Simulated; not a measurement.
**ThP: density, localisation and related maps**

Input file:

```
crystal:
  lattice:
    - [0.0, 2.8957867966, 3.0385490856]
    - [2.8957867966, 0.0, 3.0385490856]
    - [2.8957867966, 2.8957867966, 0.0]
  atoms:
    - { symbol: Th, position: [0.5, 0.5, 0.5] }
    - { symbol: P, position: [0.0, 0.0, 0.0] }
basis:
  ecutwfc: 420
kpoints:
  mp_grid: { grid: [14, 14, 14] }
hamiltonian:
  xc: pbe
scf:
  occupations: { method: gaussian, width: 0.15 }
output:
  forces: true
  stress: true
  eigenvalues: true
  write_density: true
  write_potential: true
  elf: true
  volumetric_format: npy
```

Command:

```sh
dft run input.yaml --threads 2 --pin off --max-ram 5120MiB --backend cpu --events-out ev --progress --plain --runs-dir out
```

Below, planes, directions and counts refer to the conventional cell (a = 4.10 Å, b = 4.10 Å, c = 6.08 Å, α = 90.00°, β = 90.00°, γ = 90.00°).

Space group I4/mmm; a generated structure, not necessarily the stable one; built by placing these elements on a known structure type; computed without spin polarisation.

Computed with DFT PBE, scalar-relativistic, plane waves, PAW.

Core electrons are frozen (PAW), and the valence fields are smoothed inside the atomic spheres.

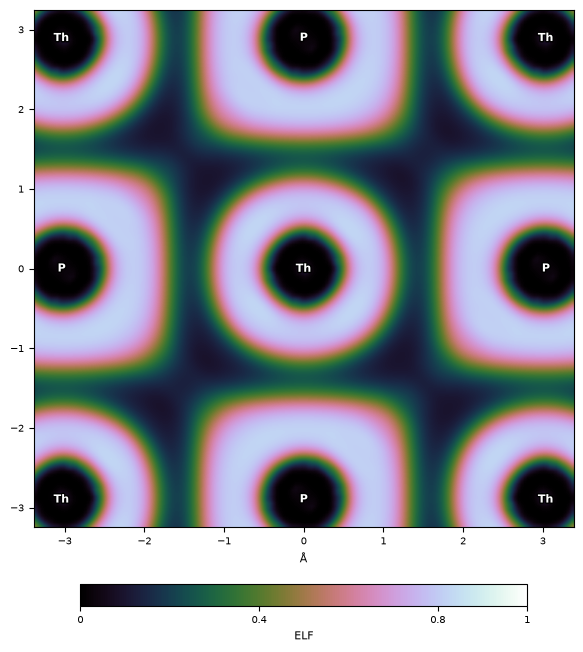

Figure 1. Electron localisation function on the (11̄0) plane of the conventional cell.

Question: Read the bonding off the picture.

Answer:
- The plane passes through Th and P nuclei.
- Th–P (2.90 Å): the ELF peaks at about 0.80 in the valence shell of P, 0.9 Å from its nucleus, and drops to about 0.25 between the two atoms.
- Th–P (3.04 Å): the ELF peaks at about 0.80 in the valence shell of P, 0.9 Å from its nucleus, and drops to about 0.20 between the two atoms.
- The features right at Th lie inside the PAW spheres, where the map follows smoothed inner orbitals and isn't to be read closely.

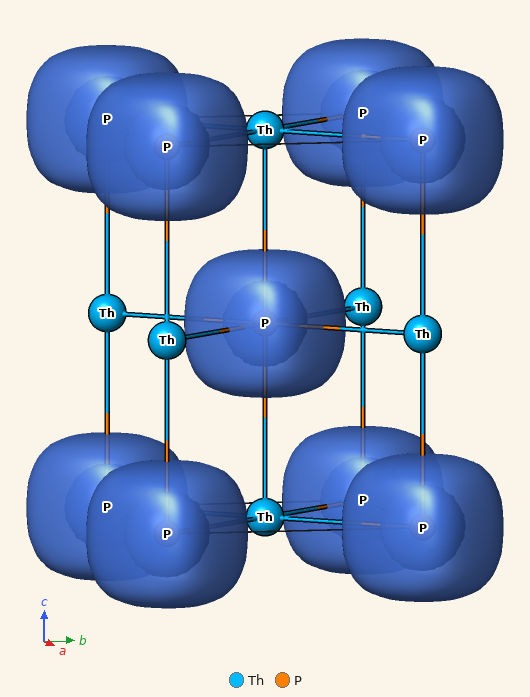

Figure 2. Isosurface of the ELF at 0.7 (blue), seen slightly off an axis. Core shells and regions of very low density are left out. Sticks mark near contacts.

Question: What do the ELF domains correspond to?

Answer: The ELF exceeds this value in two regions wrapped around P (the valence shell of each), counted in one cell of 4 atoms. Regions shared between cells count once.

Question: Metal or insulator at this level of theory?

Answer: It is gapless in this calculation (a metal or semimetal).

Time and hardware: the PBE single point behind this (2 atoms in its input) needed 4.1 s on 2 threads of AMD EPYC 9R14 (Zen 4), with a peak memory of 0.52 GiB. The host was shared, so the time is rough. The program was a development build.
